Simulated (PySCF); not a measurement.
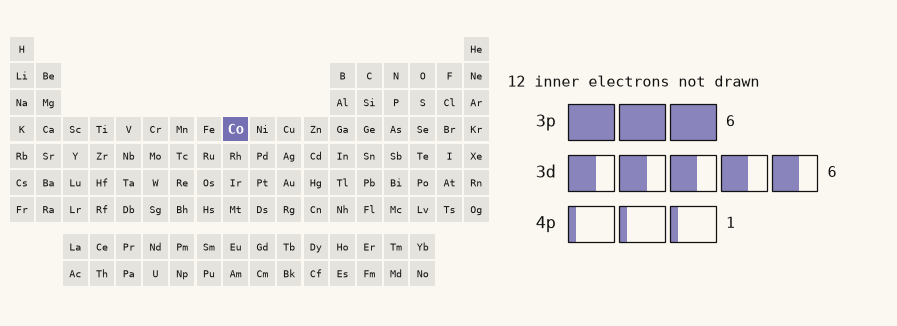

Left, the place of cobalt in the periodic table; right, the outer shells of the nominal configuration: a box for each of the 2l + 1 orbitals, shaded by the share of the shell that is filled, with the electron count at the right.

**Atomic calculation for Co²⁺**

- system: Co²⁺, configuration 1s2 2s2 2p6 3s2 3p6 3d6 4p1, multiplicity 6.
- method: unrestricted HF, aug-cc-pVTZ plus 1 even-tempered diffuse shell per l, non-relativistic, point nucleus (PySCF)

## The input
```python
from pyscf import gto, scf, dft, mp, cc
import basis_set_exchange as bse
mol = gto.M(atom="Co 0 0 0", charge=2, spin=5, symmetry="D2h",
            basis=gto.basis.parse(bse.get_basis("aug-cc-pVTZ", elements=["Co"], fmt="nwchem", augment_diffuse=1)))
mf = scf.UHF(mol)
mf.irrep_nelec = {'Ag': (5, 3), 'B1g': (1, 1), 'B2g': (1, 0), 'B3g': (1, 0), 'B1u': (3, 2), 'B2u': (2, 2), 'B3u': (2, 2)}
mf.kernel()
```

The script is an equivalent of what the driver set up; the driver started from orbitals of its own, so the log can be shorter than this script's would be, and it computed the properties (radii, ⟨L²⟩, response) afterwards. It held the occupations shell by shell, which the script's counts by irreducible representation don't always enforce.

Hardware: 1 CPU thread, shared host.

## Output (extracts)
```
damping factor = 0
level_shift factor = 0
DIIS = <class 'pyscf.scf.diis.CDIIS'>
diis_start_cycle = 1
diis_space = 10
diis_damp = 0
SCF conv_tol = 1e-09
SCF conv_tol_grad = None
number electrons alpha = 15  beta = 10
cycle= 1 E= -1380.20644709709  delta_E= -0.00474  |g|= 0.0273  |ddm|= 0.0332
cycle= 2 E= -1380.2065608906  delta_E= -0.000114  |g|= 0.00483  |ddm|= 0.00772
cycle= 3 E= -1380.20656621131  delta_E= -5.32e-06  |g|= 0.000607  |ddm|= 0.00361
cycle= 4 E= -1380.20656636024  delta_E= -1.49e-07  |g|= 0.000273  |ddm|= 0.00146
cycle= 5 E= -1380.20656638563  delta_E= -2.54e-08  |g|= 4.97e-05  |ddm|= 0.000622
cycle= 6 E= -1380.20656638729  delta_E= -1.66e-09  |g|= 7.13e-06  |ddm|= 0.000212
cycle= 7 E= -1380.20656638734  delta_E= -4.66e-11  |g|= 1.44e-06  |ddm|= 3.54e-05
converged SCF energy = -1380.20656638734  <S^2> = 8.752826  2S+1 = 6.0009419
```

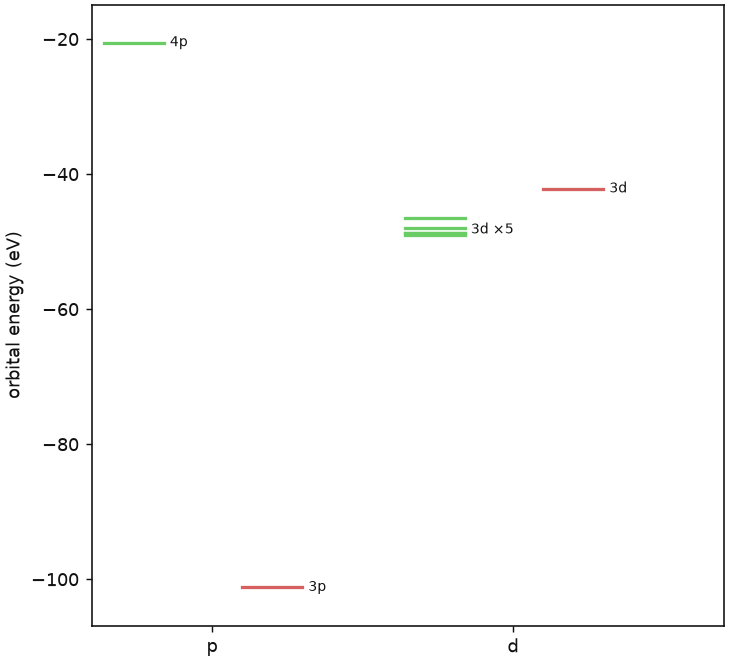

Orbital energies of the mean field, from the top down to −101.2 eV, by angular momentum, α spin at the left of each column and β at the right; ×n counts the orbitals under one label. The highest filled orbital is 4p α at −20.5 eV, the lowest empty one s α at −19.5 eV.

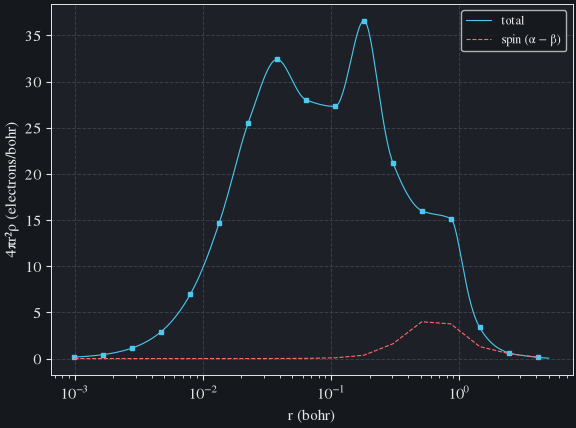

Spherically averaged radial density 4πr²ρ of the mean field and its spin part; markers are the stored points, which are sparse, and the line is a monotone interpolation between them. The largest stored value is 36.6 electrons/bohr at r = 0.18 bohr. Root-mean-square radii of the shells: 2p 0.250, 2s 0.279, 3s 0.834, 3p 0.879, 3d 1.04, 4p 2.98 bohr.

## Key numbers

| quantity | value |
| --- | --- |
| outcome | converged |
| total energy | −1380.2066 hartree |
| kinetic energy | 1380.3828 hartree |
| −E/T (1 by the virial theorem at the basis-set limit) | 0.9999 |
| ⟨S²⟩ | 8.753 |
| ⟨L²⟩ | 8.01 |
| SCF iterations | 7 |
| CPU time | 37 s (integrals apart) |

## Notes

This is not the ground configuration of the species. ⟨L²⟩ departs from that of the intended term, so the determinant mixes terms. Caveats: unstable response matrix: no polarizability.
